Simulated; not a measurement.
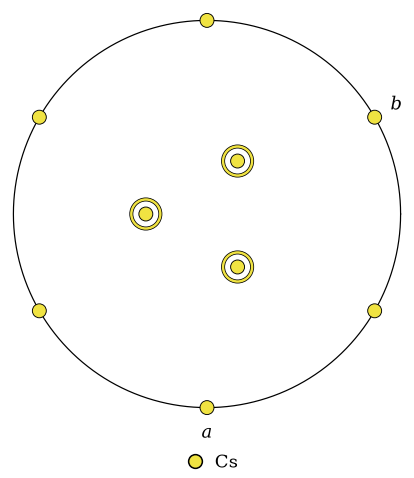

Crystal: Cs, the end point of a relaxation with DFT PBE, scalar-relativistic, plane waves, PAW; the starting structure was generated, so it need not be a known form of this composition. Directions from one caesium atom at (1/3, 2/3, 0.545) to its bonded neighbours, in stereographic projection down c (filled: above the plane of the page or in it, open: below). Symmetry computed with spglib at a tolerance of 0.002 Å; standard conventional cell.

Neighbours are counted up to 5.95 Å for Cs.

```cif
data_structure
_symmetry_space_group_name_H-M 'P 1'
_symmetry_Int_Tables_number 1
_cell_length_a 5.4761
_cell_length_b 5.4761
_cell_length_c 49.5414
_cell_angle_alpha 90.000
_cell_angle_beta 90.000
_cell_angle_gamma 120.000
_cell_volume 1286.60
loop_
_atom_site_label
_atom_site_type_symbol
_atom_site_fract_x
_atom_site_fract_y
_atom_site_fract_z
_atom_site_occupancy
Cs1 Cs 0.00000 0.00000 0.00000 1
Cs2 Cs 0.33333 0.66667 0.09091 1
Cs3 Cs 0.00000 0.00000 0.18182 1
Cs4 Cs 0.33333 0.66667 0.27273 1
Cs5 Cs 0.66667 0.33333 0.36364 1
Cs6 Cs 0.00000 0.00000 0.45455 1
Cs7 Cs 0.33333 0.66667 0.54545 1
Cs8 Cs 0.00000 0.00000 0.63636 1
Cs9 Cs 0.66667 0.33333 0.72727 1
Cs10 Cs 0.00000 0.00000 0.81818 1
Cs11 Cs 0.66667 0.33333 0.90909 1
```

**How many neighbours are there, and at what angles?**

12: 6 Cs at 5.48 Å, 6 Cs at 5.50 Å. Angles between bonds: 60° (24×), 90° (12×), 110° (3×), 120° (18×), 147° (6×), 180° (3×).

**What is the site's symmetry in the crystal?**

Point group 3m (C3v), order 6: one threefold axis, three mirror planes. In P3m1, No. 156 this is Wyckoff position 1b.

Timing: the PBE cell relaxation behind this (11 atoms in its input) took 3.4 min (wall time) on one thread of AMD EPYC 9R45 (Zen 5), with a peak memory of 1.9 GiB. Launch command: `dft run input.yaml --threads 1 --pin off --max-ram 2560MiB --backend cpu --events-out ev --progress --plain --runs-dir out`. The host was shared, and the program was a development build.
